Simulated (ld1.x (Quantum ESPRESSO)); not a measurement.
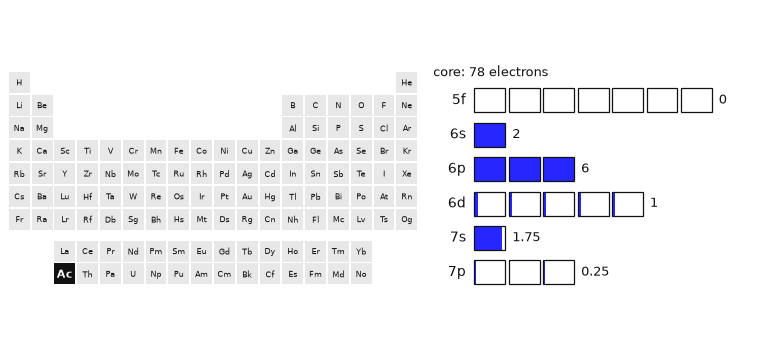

**Figure 1.** Left, the place of actinium in the periodic table; right, the valence shells of the reference configuration: a box for each of the 2l + 1 orbitals, shaded by the share of the shell that is filled, with the electron count at the right.

**Run report: Ac, pseudopotential generation**

System: actinium (Ac, Z = 89), core [Xe] 4f14 5d10, reference valence 5f0 6s2 6p6 6d1 7s1.75 7p0.25, valence charge 11.
Method: PAW potential, PBE, scalar-relativistic, made with ld1.x (Quantum ESPRESSO) 7.5.

**Input**
```
 &input
   title='Ac', zed=89., rel=1, dft='PBE', iswitch=3,
   config='[Rn] 5f0 6d1 7s1.75 7p0.25',
   nld=4, rlderiv=3.80, eminld=-5.0, emaxld=5.0, deld=0.02
 /
 &inputp
   pseudotype=3, lpaw=.true., tm=.true., lloc=-1, rcloc=3.35,
   nlcc=.true., new_core_ps=.true., rcore=1.75,
   which_augfun='PSQ', rmatch_augfun_nc=.true.,
   file_pseudopw='Ac.UPF', file_wfcaegen='ae.wfc', file_wfcncgen='nc.wfc', file_beta='beta', file_chi='chi', file_wfcusgen='us.wfc'
 /
8
6S  1  0   2.00   0.00  2.25  3.00  0.0
7S  2  0   1.75   0.00  2.25  3.00  0.0
6P  2  1   6.00   0.00  2.55  2.75  0.0
7P  3  1   0.25   0.00  2.55  2.75  0.0
6D  3  2   1.00   0.00  3.00  3.50  0.0
6D  3  2   0.00   0.15  3.00  3.50  0.0
5F  4  3   0.00   0.00  1.80  1.90  0.0
5F  4  3   0.00   0.45  1.80  1.90  0.0
 &test
   configts(1)='5f0 6s2 6p6 6d1 7s1.75 7p0.25'
 /
```

Hardware: 1 CPU thread, shared host.

Run as:
```bash
ld1.x < Ac.in > Ac.out
```

**The program's output**
```
     Program LD1 v.7.5
     --------------------------- All-electron run ----------------------------

     Ac
     scalar relativistic calculation

     atomic number is 89.00
     dft =PBE   lsd =0 sic =0 latt =0  beta=0.20 tr2=1.0E-14
     Exchange-correlation= PBE
                           (   1   4   3   4   0   0   0)
     mesh =1289 r(mesh) = 100.62127 a.u. xmin = -7.00 dx = 0.01250
     1 Ry =  13.60569312 eV, c = 137.03599908

     n l     nl                  e(Ry)          e(Ha)          e(eV)
     1 0     1S 1( 2.00)     -7873.5426     -3936.7713   -107125.0050
     2 0     2S 1( 2.00)     -1453.5184      -726.7592    -19776.1251
     2 1     2P 1( 6.00)     -1219.9514      -609.9757    -16598.2838
     3 0     3S 1( 2.00)      -362.4793      -181.2396     -4931.7815
     3 1     3P 1( 6.00)      -297.1022      -148.5511     -4042.2820
     4 0     4S 1( 2.00)       -90.0878       -45.0439     -1225.7073
     4 1     4P 1( 6.00)       -68.7157       -34.3578      -934.9243
     3 2     3D 1(10.00)      -237.6474      -118.8237     -3233.3580
     5 0     5S 1( 2.00)       -19.3395        -9.6697      -263.1273
     5 1     5P 1( 6.00)       -12.8972        -6.4486      -175.4756
     4 2     4D 1(10.00)       -46.2740       -23.1370      -629.5902
     6 0     6S 1( 2.00)        -3.0081        -1.5041       -40.9278
     5 2     5D 1(10.00)        -5.9144        -2.9572       -80.4702
     4 3     4F 1(14.00)       -22.1309       -11.0654      -301.1057
     6 1     6P 1( 6.00)        -1.5033        -0.7517       -20.4538
     5 3     5F 1( 0.00)        -0.0206        -0.0103        -0.2798
     6 2     6D 1( 1.00)        -0.1838        -0.0919        -2.5001
     7 0     7S 1( 1.75)        -0.3047        -0.1523        -4.1450
     7 1     7P 1( 0.25)        -0.0989        -0.0494        -1.3454

     final scf error:  5.5E-15 reached in  30 iterations

     Etot =  -51407.711157 Ry,  -25703.855579 Ha, -699437.542160 eV

     Ekin =   59735.356133 Ry,   29867.678066 Ha,  812740.924136 eV
     Encl = -129522.343313 Ry,  -64761.171657 Ha,-1762241.255691 eV
     Eh   =   19268.844124 Ry,    9634.422062 Ha,  262165.979987 eV
     Exc  =    -889.568101 Ry,    -444.784050 Ha,  -12103.190592 eV

     normalization and overlap integrals

     s(1S/1S) =  1.000000  <r> =   0.0143  <r2> =    0.0003  r(max) =   0.0086
     s(2S/2S) =  1.000000  <r> =   0.0602  <r2> =    0.0043  r(max) =   0.0510
     s(2P/2P) =  1.000000  <r> =   0.0556  <r2> =    0.0038  r(max) =   0.0428
     s(3S/3S) =  1.000000  <r> =   0.1552  <r2> =    0.0276  r(max) =   0.1439
     s(3P/3P) =  1.000000  <r> =   0.1588  <r2> =    0.0293  r(max) =   0.1457
     s(4S/4S) =  1.000000  <r> =   0.3376  <r2> =    0.1286  r(max) =   0.3203
     s(4P/4P) =  1.000000  <r> =   0.3625  <r2> =    0.1492  r(max) =   0.3409
     s(3D/3D) =  1.000000  <r> =   0.1442  <r2> =    0.0243  r(max) =   0.1193
     s(5S/5S) =  1.000000  <r> =   0.7140  <r2> =    0.5696  r(max) =   0.6780
     s(5P/5P) =  1.000000  <r> =   0.8047  <r2> =    0.7266  r(max) =   0.7493
     s(4D/4D) =  1.000000  <r> =   0.3773  <r2> =    0.1639  r(max) =   0.3452
     s(6S/6S) =  1.000000  <r> =   1.5993  <r2> =    2.8569  r(max) =   1.4533
     s(5D/5D) =  1.000000  <r> =   0.9607  <r2> =    1.0494  r(max) =   0.8597
     s(4F/4F) =  1.000000  <r> =   0.3787  <r2> =    0.1688  r(max) =   0.3009
     s(6P/6P) =  1.000000  <r> =   1.9740  <r2> =    4.3872  r(max) =   1.7531
     s(5F/5F) =  1.000003  <r> =   2.1748  <r2> =    7.0074  r(max) =   1.2666
     s(6D/6D) =  1.000000  <r> =   3.5147  <r2> =   14.7311  r(max) =   2.6482
     s(7S/7S) =  1.000000  <r> =   4.3163  <r2> =   21.0173  r(max) =   3.7579
     s(7P/7P) =  1.000000  <r> =   6.2895  <r2> =   45.2691  r(max) =   5.2011

     ------------------------ End of All-electron run ------------------------

     --------------------- Generating PAW atomic setup --------------------

      Generating local potential from pseudized AE potential:
      Matching radius rcloc =   3.3500

      Local pseudo, rcloc= 3.358 Estimated cut-off energy=     2.18 Ry

      Computing core charge for nlcc:

       r > 1.75 : true rho core
      Core charge pseudized with two Bessel functions
      Integrated core pseudo-charge :   9.46
      Wfc-us  6S rcutus= 2.963  Estimated cut-off energy=     6.61 Ry
      Wfc-us  7S rcutus= 2.963  Estimated cut-off energy=    13.41 Ry
      Wfc-us  6P rcutus= 2.749  Estimated cut-off energy=    11.13 Ry
      Wfc-us  7P rcutus= 2.749  Estimated cut-off energy=    19.51 Ry
      Wfc-us  6D rcutus= 3.530  Estimated cut-off energy=     9.16 Ry
      Wfc-us  6D rcutus= 3.530  Estimated cut-off energy=    10.56 Ry
      Wfc-us  5F rcutus= 1.890  Estimated cut-off energy=    43.61 Ry
      Wfc-us  5F rcutus= 1.890  Estimated cut-off energy=    45.78 Ry

     Required augmentation: PSQ   radius:    3.500000

     Q pseudized with Bessel functions
     Expected ecutrho=     187.3104 due to l1=  2   l2=  3

 %%%%%%%%%%%%%%%%%%%%%%%%%%%%%%%%%%%%%%%%%%%%%%%%%%%%%%%%%%%%%%%%%%%%%%%%%%%%%%
     Error in routine new_paw_hamiltonian (1):
     negative rho
 %%%%%%%%%%%%%%%%%%%%%%%%%%%%%%%%%%%%%%%%%%%%%%%%%%%%%%%%%%%%%%%%%%%%%%%%%%%%%%

     stopping ...
```

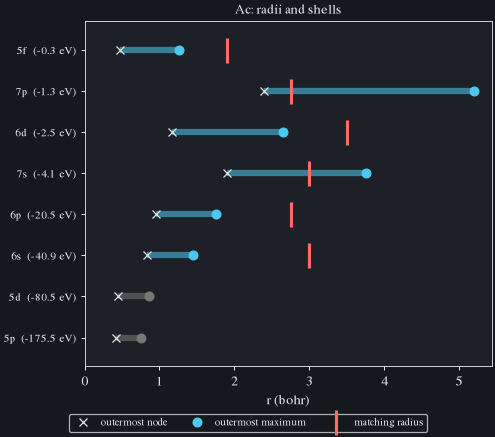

**Figure 2.** Outer shells of the all-electron reference atom: each bar runs from the outermost node (or the nucleus) to the outermost maximum of u(r); the tick is the radius chosen for the pseudo-wave. Shells without a tick have no pseudo-wave of their own. Levels, nodes and maxima are from ld1.x, scalar-relativistic.

- Radii against the shells: 6s: 3.00 bohr, outside the maximum; 6p: 2.75 bohr, outside the maximum; 7s: 3.00 bohr, between node and maximum; 6d: 3.50 bohr, outside the maximum; 7p: 2.75 bohr, between node and maximum; 5f: 1.90 bohr, outside the maximum.

**Outcome**

- outcome: ended with an error

**What went wrong**

The generator stopped with the message “new_paw_hamiltonian: negative rho”. In words: the spherical valence density built from the smooth waves and the augmentation charge turned negative at some radius.

The run behind this lasted 0.27 s of wall time on one thread (processor not recorded).
